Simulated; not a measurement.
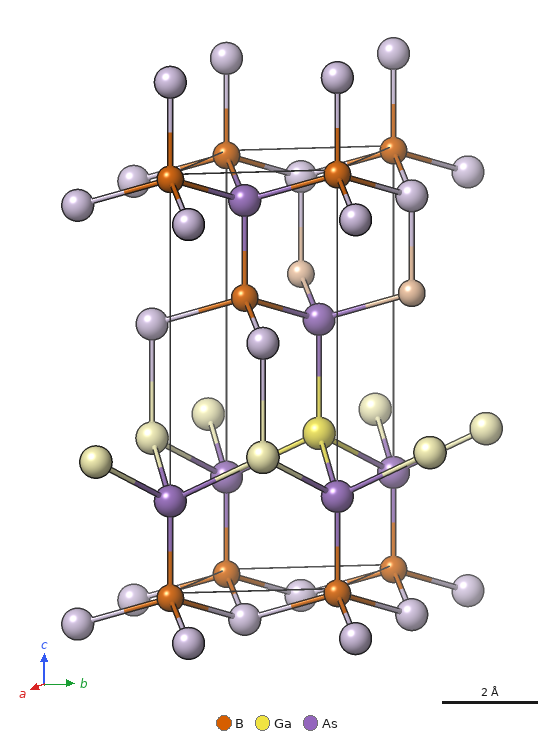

Drawn in the ball-and-stick manner and seen slightly off an axis. The conventional unit cell is outlined; an atom on or near a face, edge or corner is repeated at each equivalent position. Bonded neighbours in the next cells are drawn too, in fainter colours.

GaB2As3, space group P3m1 (No. 156), a = 3.583 Å, b = 3.583 Å, c = 8.926 Å, α = 90.00°, β = 90.00°, γ = 120.00°. The cell started as a structure type filled with these elements by a generator (whether the compound takes this form wasn't checked). Earlier steps of the study may have refined or changed the cell and positions. It went into a calculation with the program.

This one geometry was computed with an electronic-structure code (DFT, plane waves, PAW) at five levels of theory: r2SCAN, HSE06, PBE0, PBE with spin-orbit coupling and PBE. It was relaxed beforehand with r2SCAN.

Which level gives the highest pressure at this volume, and what does that say about its equilibrium volume?

Highest: PBE with spin-orbit coupling (2.4 GPa) and PBE (2.4 GPa), which points to the largest equilibrium volume. Lowest, with the smallest volume: HSE06 (-0.3 GPa) and PBE0 (-0.5 GPa). Levels within 0.5 GPa of each other can't be told apart.

How does the band gap change with the level of theory?

PBE with spin-orbit coupling: a gap of 0.08 eV, indirect; PBE: a gap of 0.24 eV, indirect; r2SCAN: a gap of 0.43 eV, indirect; HSE06: a gap of 0.81 eV, indirect; PBE0: a gap of 1.46 eV, indirect.

Collect the results in a table.

| level | cutoff (eV) | k-mesh of the run's cell | gap (eV) | pressure (GPa) |
| --- | --- | --- | --- | --- |
| r2SCAN | 500 | 12×12×4 | 0.43 | 0.0 |
| HSE06 | 420 | 6×6×2 | 0.81 | -0.3 |
| PBE0 | 420 | 6×6×2 | 1.46 | -0.5 |
| PBE with spin-orbit coupling | 420 | 12×12×4 | 0.08 | 2.4 |
| PBE | 420 | 12×12×4 | 0.24 | 2.4 |

Gaps are taken on the k-mesh, the band path or extra points of each run.

Time and hardware: 5 timed runs behind this (inputs of 6 atoms) needed 12 to 87 s of wall time each (median 66 s), on 4 threads of Arm Neoverse V1. Among them: PBE band structure, 12 s; r2SCAN single point, 18 s; PBE0 single point, 85 s; HSE06 single point, 87 s. Launch command: `dft run input.yaml --threads 4 --pin off --max-ram 6451MiB --backend cpu --events-out ev --progress --plain --runs-dir out`. The times give a sense of scale, and aren't a controlled comparison. The hosts were shared with other jobs. The program was a development build.
